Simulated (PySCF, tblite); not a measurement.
**C6H10GeS: geometry, infrared bands and NMR shifts**

Wanted: the infrared bands and NMR shifts of C6H10GeS (`C#[C][GeH2][C@H]1CCSC1`), by calculation.

Computed with tblite 0.8.0 and PySCF 2.14.0, with density-fitted response routines of our own, on a single molecule in the gas phase. Atoms are numbered from 0 throughout.

## (1) The starting structure

18 atoms, charge 0, multiplicity 1; geometry from: force field or distance geometry start.

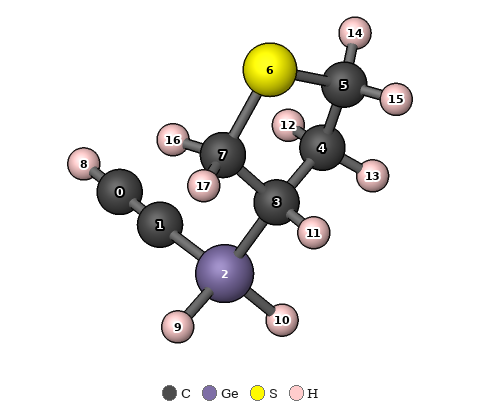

The starting geometry (carbon dark grey, germanium purple, sulfur yellow, hydrogen pink), atoms numbered.

## (2) Relaxing the molecule with GFN2-xTB

Job settings and geometry (Å):

```
{"job": {"kind": "relax", "xc": "GFN2-xTB", "basis": "xTB"}, "charge": 0, "multiplicity": 1}
C     -3.109400    -0.933200     1.177200
C     -2.503000    -0.146600     0.489600
Ge    -1.509600     1.067100    -0.563500
C      0.350800     0.519800    -0.694900
C      0.998100     0.433800     0.691200
C      2.303600    -0.315100     0.504300
S      2.094800    -1.553900    -0.812400
C      0.494900    -0.860400    -1.310700
H     -3.657000    -1.618100     1.775300
H     -2.134100     1.114400    -1.985900
H     -1.593100     2.479000     0.070300
H      0.895800     1.251400    -1.306500
H      0.342100    -0.129300     1.395500
H      1.183000     1.451200     1.093500
H      2.604800    -0.800100     1.457100
H      3.105600     0.393400     0.210200
H     -0.308100    -1.543300    -0.946700
H      0.431700    -0.803600    -2.421900
```

Command:

```console
> OMP_NUM_THREADS=1 python probes_run.py task.json out
```

This one command runs all jobs of the session in turn.

The program printed:

```text
step      E/eV     max force
  0    -626.55956    1.244
  1    -626.63506    1.045
  2    -626.62504    2.949
  3    -626.66817    0.245
  4    -626.67319    0.209
  5    -626.68030    0.132
  6    -626.68253    0.130
  7    -626.68632    0.160
  8    -626.68883    0.129
  9    -626.69130    0.145
 10    -626.69286    0.104
 11    -626.69401    0.080
 12    -626.69498    0.069
 13    -626.69601    0.088
 14    -626.69692    0.074
 15    -626.69755    0.067
 16    -626.69800    0.062
 17    -626.69845    0.059
 18    -626.69893    0.074
 19    -626.69939    0.057
 20    -626.69977    0.065
 21    -626.70018    0.065
 22    -626.70072    0.077
 23    -626.70137    0.093
 24    -626.70197    0.067
 25    -626.70241    0.045
 26    -626.70276    0.044
 27    -626.70316    0.070
 28    -626.70357    0.071
 29    -626.70389    0.043
 30    -626.70409    0.027
 31    -626.70421    0.027
 32    -626.70432    0.034
 33    -626.70442    0.028
 34    -626.70451    0.022
 35    -626.70459    0.021
 36    -626.70466    0.025
 37    -626.70473    0.022
 38    -626.70478    0.016
 39    -626.70482    0.014
 40    -626.70486    0.016
 41    -626.70490    0.021
 42    -626.70493    0.018
 43    -626.70495    0.010
```

Relaxation path: (not every step is listed) (the energy doesn't fall at every step)

| step | energy from step 0 (eV) | largest force (eV/Å) |
| --- | --- | --- |
| 0 | 0.0000 | 1.2436 |
| 1 | -0.0755 | 1.0448 |
| 2 | -0.0655 | 2.9493 |
| 3 | -0.1086 | 0.2455 |
| 4 | -0.1136 | 0.2091 |
| 5 | -0.1207 | 0.1320 |
| 6 | -0.1230 | 0.1297 |
| 7 | -0.1268 | 0.1601 |
| 8 | -0.1293 | 0.1294 |
| 11 | -0.1345 | 0.0802 |
| 14 | -0.1374 | 0.0742 |
| 17 | -0.1389 | 0.0585 |
| 20 | -0.1402 | 0.0648 |
| 23 | -0.1418 | 0.0926 |
| 26 | -0.1432 | 0.0439 |
| 29 | -0.1443 | 0.0432 |
| 32 | -0.1448 | 0.0343 |
| 35 | -0.1450 | 0.0207 |
| 38 | -0.1452 | 0.0157 |
| 39 | -0.1453 | 0.0136 |
| 40 | -0.1453 | 0.0156 |
| 41 | -0.1453 | 0.0208 |
| 42 | -0.1454 | 0.0181 |
| 43 | -0.1454 | 0.0095 |

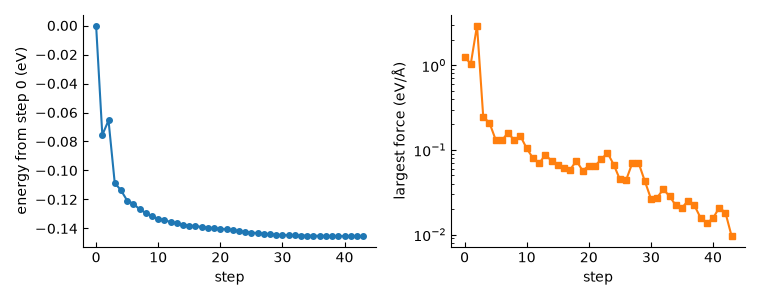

Energy and force, step by step.

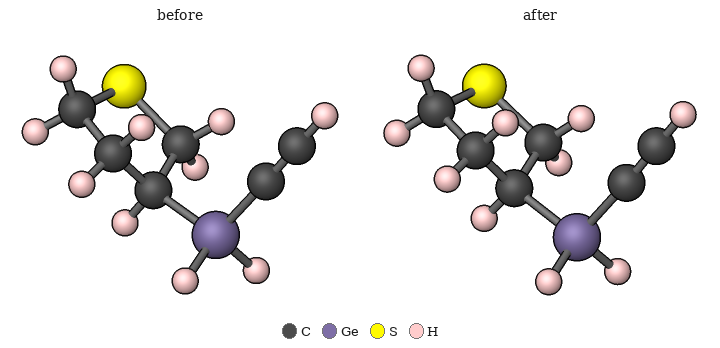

The geometry before (left) and after (right).

Distances of close pairs at the start and the end, largest changes first:

| bond | before (Å) | after (Å) | change (Å) |
| --- | --- | --- | --- |
| Ge2–H9 | 1.554 | 1.502 | -0.053 |
| Ge2–H10 | 1.550 | 1.503 | -0.047 |
| Ge2–C3 | 1.944 | 1.987 | +0.044 |
| C7–H17 | 1.114 | 1.089 | -0.026 |
| C5–H14 | 1.111 | 1.088 | -0.023 |
| C7–H16 | 1.115 | 1.093 | -0.022 |
| C4–H12 | 1.115 | 1.094 | -0.021 |
| C5–H15 | 1.110 | 1.091 | -0.019 |

The final coordinates are the input of the step that follows.

## (3) Harmonic vibrations with GFN2-xTB

Job settings and geometry (Å):

```
{"job": {"kind": "ir", "xc": "GFN2-xTB", "basis": "xTB"}, "charge": 0, "multiplicity": 1}
C     -3.073500    -0.900987     1.146936
C     -2.505426    -0.090817     0.462658
Ge    -1.528072     1.132763    -0.608100
C      0.357993     0.511068    -0.680487
C      0.978443     0.392026     0.705648
C      2.331786    -0.273023     0.513003
S      2.103465    -1.520960    -0.806870
C      0.458770    -0.872874    -1.287070
H     -3.584808    -1.601849     1.744132
H     -2.169111     1.170787    -1.965536
H     -1.644193     2.492959     0.020883
H      0.957822     1.207257    -1.275448
H      0.343219    -0.237398     1.335575
H      1.089818     1.365210     1.188327
H      2.692119    -0.779064     1.406406
H      3.085669     0.436708     0.169348
H     -0.294122    -1.548841    -0.874064
H      0.391370    -0.876646    -2.373617
```

The program printed:

```text
mode    cm-1     km/mol
  1      35.3      0.96
  2      54.2      0.97
  3     106.4      3.96
  4     150.1      1.30
  5     163.7      0.54
  6     206.4      1.56
  7     235.3      0.43
  8     284.6     22.79
  9     424.8     12.52
 10     433.7     63.78
 11     466.5      1.21
 12     518.9     36.10
 13     618.1      0.47
 14     642.0     73.75
 15     675.2     11.87
 16     685.4     47.25
 17     695.4    227.16
 18     712.4     10.65
 19     753.5     44.04
 20     821.3    210.28
 21     848.5      5.87
 22     887.1      0.83
 23     936.9      3.46
 24     998.8      2.21
 25    1028.2      1.73
 26    1056.1      1.42
 27    1108.8      1.61
 28    1126.1     10.43
 29    1175.4      2.69
 30    1196.6      8.57
 31    1228.9      7.62
 32    1246.3      9.50
 33    1283.8      3.93
 34    1329.3      0.70
 35    1454.0      0.95
 36    1460.0      0.82
 37    1477.2      0.66
 38    1961.6    280.74
 39    2018.2    449.04
 40    2184.5     18.58
 41    2919.9     26.36
 42    2937.8     21.06
 43    2951.7     21.03
 44    2969.8     24.80
 45    2972.9     44.57
 46    2999.1     14.94
 47    3008.5     18.71
 48    3344.8      0.16
```

Which atoms move in the most intense modes:

| cm⁻¹ | km/mol | atoms |
| --- | --- | --- |
| 434 | 63.8 | H9 34 %, H10 32 % |
| 642 | 73.8 | H10 28 %, H9 17 %, C3 17 % |
| 685 | 47.2 | H8 74 %, C0 14 % |
| 695 | 227.2 | H8 25 %, H9 25 %, H10 14 % |
| 821 | 210.3 | H10 49 %, H9 49 % |
| 1962 | 280.7 | H10 59 %, H9 40 % |
| 2018 | 449.0 | H9 59 %, H10 40 % |
| 2973 | 44.6 | H15 60 %, H13 29 % |

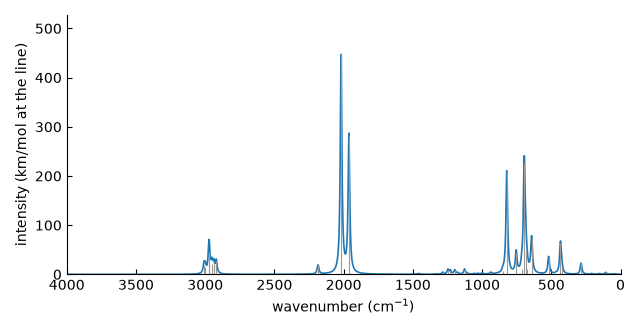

The infrared spectrum from these modes, unscaled. Lines are broadened to a width of 14 cm⁻¹ (Lorentzian).

## (4) Nuclear shieldings: PBE0/pcSseg-1

The job, as its differences from that of step 3:

```diff
@@ -1,2 +1,2 @@
-{"job": {"kind": "ir", "xc": "GFN2-xTB", "basis": "xTB"}, "charge": 0, "multiplicity": 1}
+{"job": {"kind": "nmr", "xc": "PBE0", "basis": "pcSseg-1"}, "charge": 0, "multiplicity": 1}
 C     -3.073500    -0.900987     1.146936
```

Method: GIAO PBE0/pcSseg-1 NMR shielding, non-relativistic, gas phase.

The program printed:

```text
coarse grid: 69536 points
cycle   1  E = -2708.7403175222  dE =  2.687e-01  |g| = 9.433e-01  |ddm| = 4.147e+00
cycle   2  E = -2708.7175218850  dE =  2.280e-02  |g| = 9.727e-01  |ddm| = 1.281e+00
cycle   3  E = -2708.8265975298  dE = -1.091e-01  |g| = 9.617e-02  |ddm| = 7.319e-01
cycle   4  E = -2708.8277009200  dE = -1.103e-03  |g| = 4.651e-02  |ddm| = 1.346e-01
cycle   5  E = -2708.8282094353  dE = -5.085e-04  |g| = 1.361e-02  |ddm| = 5.581e-02
cycle   6  E = -2708.8282471019  dE = -3.767e-05  |g| = 6.357e-03  |ddm| = 1.347e-02
cycle   7  E = -2708.8282570450  dE = -9.943e-06  |g| = 8.666e-04  |ddm| = 5.278e-03
final grid: 145752 points
cycle   8  E = -2708.8282695444  dE =  1.663e-07  |g| = 1.276e-03  |ddm| = 2.851e-03
cycle   9  E = -2708.8282683639  dE =  1.180e-06  |g| = 2.504e-03  |ddm| = 2.714e-03
cycle  10  E = -2708.8282699323  dE = -1.568e-06  |g| = 3.115e-04  |ddm| = 1.798e-03
cycle  11  E = -2708.8282699562  dE = -2.390e-08  |g| = 4.807e-05  |ddm| = 2.994e-04
cycle  12  E = -2708.8282699568  dE = -5.634e-10  |g| = 7.528e-06  |ddm| = 6.483e-05
converged SCF energy = -2708.8282699568

GIAO shielding tensors (ppm)
atom      isotropic    diamagn.    paramagn.     s11        s22        s33       span
  0 C       81.230     259.422    -178.192     -8.347     -4.883    256.919    265.266
  1 C      103.001     267.857    -164.856      6.551     10.686    291.766    285.215
  2 Ge    1517.272    2752.971   -1235.700   1434.291   1505.632   1611.893    177.602
  3 C      153.797     251.416     -97.619    133.143    157.558    170.689     37.547
  4 C      149.951     247.703     -97.753    119.996    162.093    167.762     47.766
  5 C      149.450     248.939     -99.489    113.621    164.721    170.008     56.387
  6 S      509.110    1054.657    -545.546    270.053    500.638    756.639    486.586
  7 C      147.551     248.345    -100.793    108.904    160.671    173.079     64.176
  8 H       29.930      33.071      -3.141     24.135     24.675     40.980     16.845
  9 H       27.447      27.505      -0.058     20.784     21.941     39.616     18.832
 10 H       27.387      27.671      -0.284     20.778     21.887     39.495     18.717
 11 H       30.462      32.436      -1.974     25.932     28.471     36.985     11.053
 12 H       29.992      32.090      -2.098     23.452     30.611     35.914     12.462
 13 H       29.576      31.072      -1.496     23.336     28.765     36.627     13.292
 14 H       28.730      29.153      -0.423     23.185     26.023     36.981     13.797
 15 H       28.811      29.611      -0.800     22.675     26.464     37.295     14.620
 16 H       28.644      31.063      -2.418     21.505     29.007     35.421     13.915
 17 H       28.824      29.898      -1.073     22.232     28.048     36.193     13.960
```

Wall time 56 s (1 thread of Arm Neoverse V1, shared host); peak memory 0.98 GiB.

The references, computed at this level on geometries of the same kind, shield at (ppm): 1H TMS 31.72, 13C TMS 186.9, 33S CS2 504, 73Ge GeMe4 1331. Their shielding less the atom's gives the shift. The references are single molecules in the gas phase.

| atoms | environment | σ (ppm) | δ (ppm) |
| --- | --- | --- | --- |
| C0 | terminal alkyne carbon | 81.2 | 105.7 |
| C1 | alkyne carbon | 103.0 | 83.9 |
| C7 | sp3 CH2 bonded to S | 147.6 | 39.4 |
| C5 | sp3 CH2 bonded to S | 149.4 | 37.5 |
| C4 | sp3 CH2 in a ring | 150.0 | 37.0 |
| C3 | sp3 CH bonded to Ge | 153.8 | 33.1 |
| H10 | hydrogen on a germanium bonded to 2 C | 27.39 | 4.33 |
| H9 | hydrogen on a germanium bonded to 2 C | 27.45 | 4.27 |
| H16 | hydrogen on an sp3 CH2 bonded to S | 28.64 | 3.07 |
| H14 | hydrogen on an sp3 CH2 bonded to S | 28.73 | 2.99 |
| H15 | hydrogen on an sp3 CH2 bonded to S | 28.81 | 2.91 |
| H17 | hydrogen on an sp3 CH2 bonded to S | 28.82 | 2.89 |
| H13 | hydrogen on an sp3 CH2 in a ring | 29.58 | 2.14 |
| H8 | hydrogen on a terminal alkyne carbon | 29.93 | 1.79 |
| H12 | hydrogen on an sp3 CH2 in a ring | 29.99 | 1.72 |
| H11 | hydrogen on an sp3 CH bonded to Ge | 30.46 | 1.25 |
| Ge2 | germanium bonded to 2 C, 2 H | 1517 | -186 |
| S6 | sulfide sulfur | 509 | -5 |

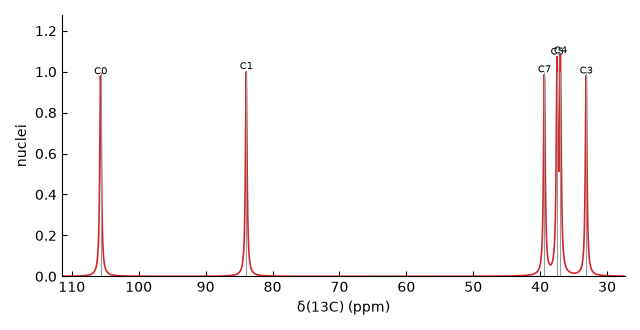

13C lines at the computed shifts, without couplings. Lines are broadened to a width of 0.29 ppm (Lorentzian).

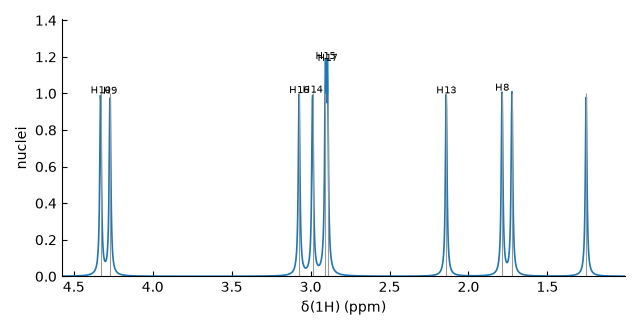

1H lines at the computed shifts, without couplings. Lines are broadened to a width of 0.01 ppm (Lorentzian).

The run also stored atomic charges by several schemes (e):

| atoms | Mulliken | IAO | Hirshfeld | ESP fit |
| --- | --- | --- | --- | --- |
| C0 | -0.30 | -0.20 | -0.09 | -0.35 |
| C1 | -0.15 | -0.30 | -0.15 | -0.11 |
| Ge2 | 0.62 | 0.65 | 0.37 | 0.23 |
| C3 | -0.58 | -0.33 | -0.10 | -0.20 |
| C4 | -0.17 | -0.25 | -0.07 | -0.31 |
| C5 | -0.28 | -0.34 | -0.07 | -0.08 |
| S6 | -0.04 | 0.03 | -0.04 | -0.24 |
| C7 | -0.24 | -0.34 | -0.08 | -0.20 |

ESP fit charges:

C0 -0.35; C1 -0.11; Ge2 0.23; C3 -0.20; C4 -0.31; C5 -0.08; S6 -0.24; C7 -0.20; H8 0.30; H9 -0.03; H10 -0.02; H11 0.18; H12 0.17; H13 0.14; H14 0.12; H15 0.10; H16 0.16; H17 0.16

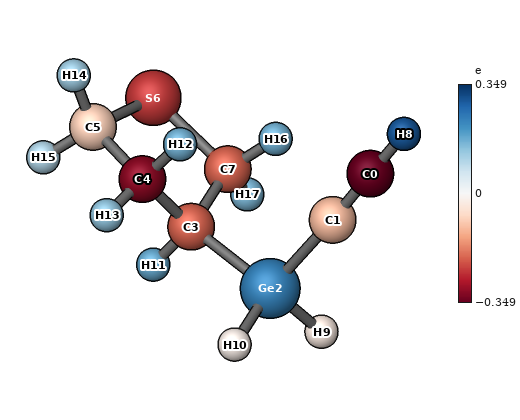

ESP fit charges, as colours on the atoms.

Mayer bond orders: C0–C1 2.68, C1–Ge2 0.78, Ge2–C3 0.88, C3–C4 0.97, C4–C5 1.03, C5–S6 0.99, S6–C7 0.99, C7–C3 0.99.

Ring of atoms C3, C4, C5, S6, C7: NICS(0) -9.6, NICS(1) -5.2, NICS(1)zz -5.7 ppm (means of both faces).

Orbitals, density, ELF and potential are computed afterwards from the orbital file.

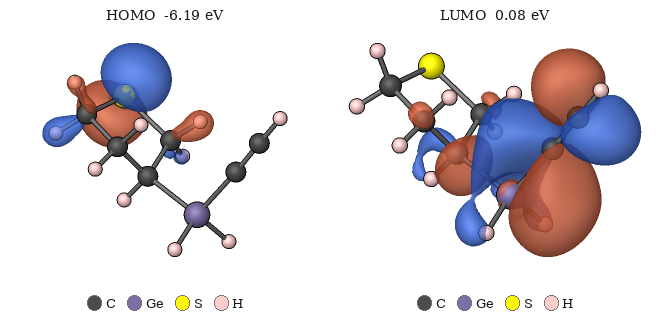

Frontier orbitals at PBE0/pcSseg-1; each surface holds 70 % of the orbital's density, blue and red mark the sign.

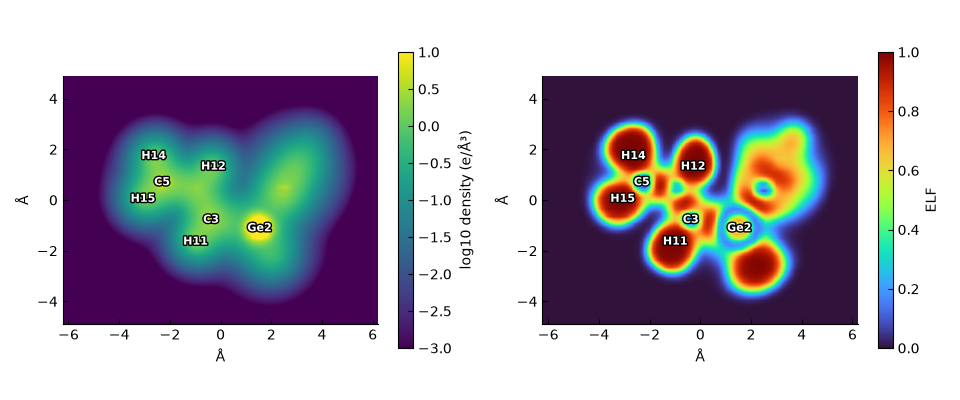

Density (left) and ELF (right) in a plane through or near 7 of the atoms.

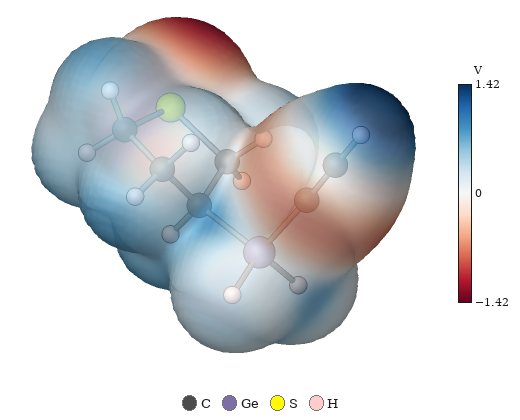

Electrostatic potential on the surface of density 0.002 e/bohr³; red is low, blue high. It runs from -1.14 V near S6 to 1.42 V near H8.

## (5) What came out

| quantity | value |
| --- | --- |
| strongest single infrared mode (GFN2-xTB) | 2018 cm⁻¹, 449 km/mol |
| zero-point energy (GFN2-xTB) | 84.0 kcal/mol |
| 13C shifts against TMS (PBE0/pcSseg-1) | 105.7, 83.9, 39.4, 37.5, 37.0, 33.1 ppm |
| 1H shifts against TMS (PBE0/pcSseg-1) | 4.33, 4.27, 3.07, 2.99, 2.91, 2.89, 2.14, 1.79, 1.72, 1.25 ppm |
| 73Ge shifts against GeMe4 (PBE0/pcSseg-1) | -186 ppm |
| 33S shifts against CS2 (PBE0/pcSseg-1) | -5 ppm |
| surface potential, least and greatest | -1.14 V and 1.42 V |

Relaxing lowered the energy by 0.145 eV in 43 steps; the close pair that moved most is Ge2–H9, from 1.554 to 1.502 Å. All 48 modes are real, so the xTB geometry is a minimum. The strongest single mode, at 2018 cm⁻¹, moves mainly H9 and H10. Unscaled tight-binding wavenumbers are off by several per cent, some by more. Its intensities can rank the bands wrongly. At PBE0/pcSseg-1: The largest span, 487 ppm, is at S6, where the paramagnetic term is -546 ppm. Spin-orbit coupling is left out, which matters for shieldings and couplings at and beside the heavy atoms.
